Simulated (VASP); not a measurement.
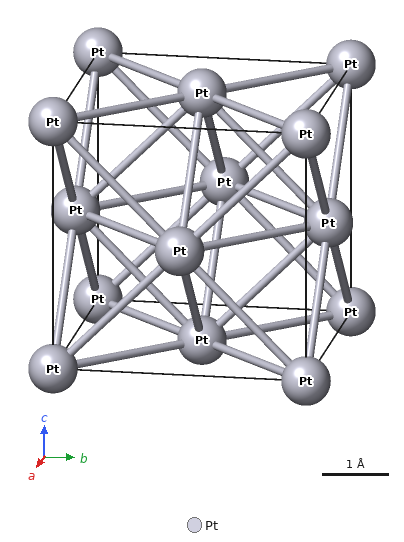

Figure 1. The starting structure (ball-and-stick view of the cell 4 times as large as that of the calculation, set on its symmetry axes, seen slightly off an axis).

## Geometry relaxation of Pt (part 1 of 2)

System: Pt (Fm-3m, 1 atom in the cell).
Method: Kohn-Sham DFT of a periodic cell, r2SCAN with rVV10, VASP PAW PBE potentials, recommended, no spin polarisation (VASP 6.6.1).

The structure was built on a prototype by a generator; it need not be a known phase. It belongs to a series of runs on one base structure; here: ladder = r2scan-rvv10.

## INCAR
```
SYSTEM = Pt
PREC = Accurate
ENCUT = 600
EDIFF = 1E-7
ISMEAR = 1
SIGMA = 0.1
LREAL = .FALSE.
LASPH = .TRUE.
NELM = 120
ALGO = Normal
ISIF = 3
LWAVE = .FALSE.
LCHARG = .FALSE.
METAGGA = R2SCAN
LMIXTAU = .TRUE.
LUSE_VDW = .TRUE.
IVDW_NL = 2
BPARAM = 11.95
CPARAM = 0.0093
IBRION = 2
NSW = 40
EDIFFG = -0.005
```

## KPOINTS
```
Automatic mesh
0
G
  18 18 18
  0 0 0
```

## POSCAR
```
Pt
1.0
    0.0000000000      1.9600000000      1.9600000000
    1.9600000000      0.0000000000      1.9600000000
    1.9600000000      1.9600000000      0.0000000000
Pt
1
Direct
    0.0000000000      0.0000000000      0.0000000000
```

Run as:
```bash
cat potpaw_PBE.64/Pt/POTCAR > POTCAR
mpirun -np 1 vasp_std > vasp.out
```

## OSZICAR
```
N       E                     dE             d eps       ncg     rms          rms(c)
DAV:   1    -0.312327145987E+01   -0.31233E+01   -0.62173E+03  3550   0.121E+03
DAV:   2    -0.540703712512E+02   -0.50947E+02   -0.48883E+02  3679   0.208E+02
DAV:   3    -0.546179240335E+02   -0.54755E+00   -0.54241E+00  4225   0.221E+01
DAV:   4    -0.546198004199E+02   -0.18764E-02   -0.18763E-02  3976   0.138E+00
DAV:   5    -0.546198149209E+02   -0.14501E-04   -0.14500E-04  4075   0.108E-01    0.135E+01
DAV:   6    -0.508956073148E+02    0.37242E+01   -0.36559E+00  3597   0.165E+01    0.639E+00
DAV:   7    -0.512143503283E+02   -0.31874E+00   -0.58542E-01  3527   0.447E+00    0.454E+00
DAV:   8    -0.513091071541E+02   -0.94757E-01   -0.29773E-01  3605   0.365E+00    0.837E-01
DAV:   9    -0.513386806591E+02   -0.29574E-01   -0.35914E-02  3650   0.136E+00    0.187E-01
DAV:  10    -0.513414203683E+02   -0.27397E-02   -0.45237E-03  3661   0.506E-01    0.663E-02
DAV:  11    -0.513410971502E+02    0.32322E-03   -0.25922E-04  3645   0.151E-01    0.935E-02
DAV:  12    -0.513417736255E+02   -0.67648E-03   -0.39780E-04  3559   0.128E-01    0.518E-03
DAV:  13    -0.513417759007E+02   -0.22751E-05   -0.22778E-05  3593   0.389E-02    0.905E-03
DAV:  14    -0.513417759384E+02   -0.37769E-07   -0.13236E-06  3855   0.103E-02    0.438E-03
DAV:  15    -0.513417801325E+02   -0.41940E-05   -0.38288E-06  3553   0.140E-02    0.534E-04
DAV:  16    -0.513417802914E+02   -0.15890E-06   -0.13775E-07  3601   0.360E-03    0.172E-04
DAV:  17    -0.513417802932E+02   -0.18865E-08   -0.21781E-09  1781   0.455E-04
   1 F= -.51341780E+02 E0= -.51341573E+02  d E =-.513418E+02
       N       E                     dE             d eps       ncg     rms          rms(c)
DAV:   1    -0.514859392122E+02   -0.14416E+00   -0.37844E+00  3579   0.208E+01    0.252E+00
DAV:   2    -0.513200174645E+02    0.16592E+00   -0.63881E-01  3557   0.621E+00    0.105E+00
DAV:   3    -0.513276800437E+02   -0.76626E-02   -0.15120E-02  3552   0.130E+00    0.862E-01
DAV:   4    -0.513198150501E+02    0.78650E-02   -0.78521E-02  3574   0.169E+00    0.483E-01
DAV:   5    -0.513299982973E+02   -0.10183E-01   -0.30296E-02  3523   0.116E+00    0.419E-02
DAV:   6    -0.513300456568E+02   -0.47359E-04   -0.23697E-04  3803   0.164E-01    0.130E-02
DAV:   7    -0.513300898437E+02   -0.44187E-04   -0.35986E-05  3564   0.732E-02    0.856E-03
DAV:   8    -0.513300925742E+02   -0.27305E-05   -0.24546E-06  3715   0.150E-02    0.310E-03
DAV:   9    -0.513300933281E+02   -0.75391E-06   -0.75393E-07  3595   0.887E-03    0.893E-04
DAV:  10    -0.513300933984E+02   -0.70314E-07   -0.26817E-08  1802   0.184E-03
   2 F= -.51330093E+02 E0= -.51329885E+02  d E =0.116869E-01
       N       E                     dE             d eps       ncg     rms          rms(c)
DAV:   1    -0.514276170513E+02   -0.97524E-01   -0.20641E+00  3587   0.154E+01    0.203E+00
DAV:   2    -0.513392336519E+02    0.88383E-01   -0.30854E-01  3557   0.450E+00    0.587E-01
DAV:   3    -0.513417549748E+02   -0.25213E-02   -0.92924E-03  3552   0.105E+00    0.509E-01
DAV:   4    -0.513431519204E+02   -0.13969E-02   -0.70853E-03  3909   0.517E-01    0.253E-01
DAV:   5    -0.513433062903E+02   -0.15437E-03   -0.71635E-04  4090   0.263E-01    0.260E-02
DAV:   6    -0.513433413893E+02   -0.35099E-04   -0.19175E-04  3565   0.151E-01    0.115E-02
DAV:   7    -0.513433718277E+02   -0.30438E-04   -0.13258E-05  3543   0.445E-02    0.762E-03
DAV:   8    -0.513433729577E+02   -0.11300E-05   -0.53796E-06  3806   0.205E-02    0.593E-04
DAV:   9    -0.513433734928E+02   -0.53508E-06   -0.10440E-07  3548   0.437E-03    0.507E-04
DAV:  10    -0.513433735042E+02   -0.11446E-07   -0.15296E-09  1766   0.510E-04
   3 F= -.51343374E+02 E0= -.51343166E+02  d E =-.159321E-02
```

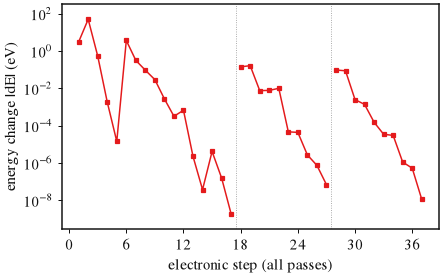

Figure 2. Convergence of the self-consistent field: energy change |dE| against the electronic step. Each stretch between dotted lines is the SCF of one geometry step of a relaxation. The 3 ionic steps take 10 to 17 electronic steps each. The density is held fixed in the first few steps, and dE rises again when its update begins.

## Parts of OUTCAR
```
SYSTEM = Pt
   PREC = Accurate
   ENCUT = 600
   EDIFF = 1E-7
   ISMEAR = 1
   LREAL = .FALSE.
   LASPH = .TRUE.
   NELM = 120
   ISIF = 3
   METAGGA = R2SCAN
   IVDW_NL = 2
   BPARAM = 11.95
   IBRION = 2
   NSW = 40
   EDIFFG = -0.005

 ion  position               nearest neighbor table
   1  0.000  0.000  0.000-

  LATTYP: Found a face centered cubic cell.
 ALAT       =     3.9200000000

  Lattice vectors:

 A1 = (   0.0000000000,   1.9600000000,   1.9600000000)
 A2 = (   1.9600000000,   0.0000000000,   1.9600000000)
 A3 = (   1.9600000000,   1.9600000000,   0.0000000000)

Analysis of symmetry for initial positions (statically):
=====================================================================
 Subroutine PRICEL returns:
 Original cell was already a primitive cell.

 Routine SETGRP: Setting up the symmetry group for a
 face centered cubic supercell.

 Subroutine GETGRP returns: Found 48 space group operations
 (whereof 48 operations were pure point group operations)
 out of a pool of 48 trial point group operations.

The static configuration has the point symmetry O_h .

Analysis of symmetry for dynamics (positions and initial velocities):
=====================================================================
 Subroutine PRICEL returns:
 Original cell was already a primitive cell.

 Routine SETGRP: Setting up the symmetry group for a
 face centered cubic supercell.

 Subroutine GETGRP returns: Found 48 space group operations
 (whereof 48 operations were pure point group operations)
 out of a pool of 48 trial point group operations.

The dynamic configuration has the point symmetry O_h .

 Subroutine INISYM returns: Found 48 space group operations
 (whereof 48 operations are pure point group operations),
 and found     1 'primitive' translations

----------------------------------------------------------------------------------------

                                     Primitive cell

  volume of cell :      15.0591

  direct lattice vectors                    reciprocal lattice vectors
     0.000000000  1.960000000  1.960000000    -0.255102041  0.255102041  0.255102041
     1.960000000  0.000000000  1.960000000     0.255102041 -0.255102041  0.255102041
     1.960000000  1.960000000  0.000000000     0.255102041  0.255102041 -0.255102041

  length of vectors
     2.771858582  2.771858582  2.771858582     0.441849696  0.441849696  0.441849696

  position of ions in fractional coordinates (direct lattice)
     0.000000000  0.000000000  0.000000000

  ion indices of the primitive-cell ions
   primitive index   ion index
                 1           1

----------------------------------------------------------------------------------------

 KPOINTS: Automatic mesh

Automatic generation of k-mesh.
 Grid dimensions read from file:
 generate k-points for:   18   18   18

 Generating k-lattice:

  Cartesian coordinates                     Fractional coordinates (reciprocal lattice)
    -0.014172336  0.014172336  0.014172336     0.055555556  0.000000000  0.000000000
     0.014172336 -0.014172336  0.014172336     0.000000000  0.055555556  0.000000000
     0.014172336  0.014172336 -0.014172336     0.000000000  0.000000000  0.055555556

  Length of vectors
     0.024547205  0.024547205  0.024547205

  Shift w.r.t. Gamma in fractional coordinates (k-lattice)
     0.000000000  0.000000000  0.000000000

 Subroutine IBZKPT returns following result:
 ===========================================

 Found    195 irreducible k-points:

 Following reciprocal coordinates:
            Coordinates               Weight
  0.000000  0.000000  0.000000      1.000000
  0.055556  0.000000  0.000000      8.000000
  0.111111  0.000000  0.000000      8.000000
  0.166667  0.000000  0.000000      8.000000
  0.222222  0.000000  0.000000      8.000000
  0.277778  0.000000  0.000000      8.000000
  0.333333  0.000000  0.000000      8.000000
  0.388889  0.000000  0.000000      8.000000
  0.444444  0.000000  0.000000      8.000000
  0.500000  0.000000  0.000000      4.000000
  0.055556  0.055556  0.000000      6.000000
  0.111111  0.055556  0.000000     24.000000
  0.166667  0.055556  0.000000     24.000000
  0.222222  0.055556  0.000000     24.000000
  0.277778  0.055556  0.000000     24.000000
  0.333333  0.055556  0.000000     24.000000
  0.388889  0.055556  0.000000     24.000000
  0.444444  0.055556  0.000000     24.000000
  0.500000  0.055556  0.000000     24.000000
 -0.444444  0.055556  0.000000     24.000000
 -0.388889  0.055556  0.000000     24.000000
 -0.333333  0.055556  0.000000     24.000000
 -0.277778  0.055556  0.000000     24.000000
 -0.222222  0.055556  0.000000     24.000000
 [... further k-points ...]
   k-points           NKPTS =    195   k-points in BZ     NKDIM =    195   number of bands    NBANDS=      9
   number of dos      NEDOS =    301   number of ions     NIONS =      1
   total plane-waves  NPLWV =  13824
   dimension x,y,z NGX =    24 NGY =   24 NGZ =   24
   dimension x,y,z NGXF=    48 NGYF=   48 NGZF=   48
   ions per type =               1
   NGX,Y,Z   is equivalent  to a cutoff of  14.39, 14.39, 14.39 a.u.
   NGXF,Y,Z  is equivalent  to a cutoff of  28.79, 28.79, 28.79 a.u.
 SYSTEM =  Pt
   PREC   = accura    normal or accurate (medium, high low for compatibility)
   ISTART =      0    job   : 0-new  1-cont  2-samecut
   ICHARG =      2    charge: 1-file 2-atom 10-const
   ISPIN  =      1    spin polarized calculation?
   LNONCOLLINEAR =      F non collinear calculations
   LSORBIT =      F    spin-orbit coupling
   LASPH  =      T    aspherical Exc in radial PAW
   ENCUT  =  600.0 eV  44.10 Ry    6.64 a.u.   5.54  5.54  5.54*2*pi/ulx,y,z
   NELM   =    120;   NELMIN=  2; NELMDL= -5     # of ELM steps
   EDIFF  = 0.1E-06   stopping-criterion for ELM
   LREAL  =      F    real-space projection
   EDIFFG = -.5E-02   stopping-criterion for IOM
   NSW    =     40    number of steps for IOM
   IBRION =      2    ionic relax: 0-MD 1-quasi-New 2-CG
   NFREE  =      1    steps in history (QN), initial steepest desc. (CG)
   ISIF   =      3    stress and relaxation
   ISYM   =      2    0-nonsym 1-usesym 2-fastsym
   POTIM  = 0.5000    time-step for ionic-motion
   TEBEG  =    0.0;   TEEND  =   0.0 temperature during run
   PSTRESS=    0.0 pullay stress
   NELECT =      10.0000    total number of electrons
   NUPDOWN=      -1.0000    fix difference up-down
   EMIN   =  10.00;   EMAX   =-10.00  energy-range for DOS
   EFERMI =   0.00;   METHOD = LEGACY
   ISMEAR =     1;   SIGMA  =   0.10  broadening in eV -4-tet -1-fermi 0-gaus
   EFERMI_NEDOS =   21; number of points for ismear=-14 and -15
   IALGO  =     38    algorithm
   IMIX   =      4    mixing-type and parameters
     AMIX     =   0.40;   BMIX     =  1.00
     AMIX_MAG =   1.60;   BMIX_MAG =  1.00
  volume/ion in A,a.u.               =      15.06       101.62
  Fermi-wavevector in a.u.,A,eV,Ry     =   1.428265  2.699029 27.755077  2.039941
  Thomas-Fermi vector in A             =   2.548345
   LORBIT       =      0    0 simple, 1 ext, 2 COOP (PROOUT), +10 PAW based schemes
   METAGGA = R2SCAN    functional components
   LHFCALC =     F    Hartree Fock is set to
   AEXX    =    0.0000 exact exchange contribution
   IVDW_NL    =     2    kernel type
   BPARAM     =11.9500
   IVDW    =     0    specifies the selected vdW correction
   LEPSILON=     F    determine dielectric tensor
   LRPA    =     F    only Hartree local field effects (RPA)
 conjugate gradient relaxation of ions
 non-spin polarized calculation
```

Run time: the VASP run behind this took 4.9 min (wall time) on one MPI rank of Intel Xeon Platinum 8488C (Sapphire Rapids). The host was shared with other jobs, which can slow a run.
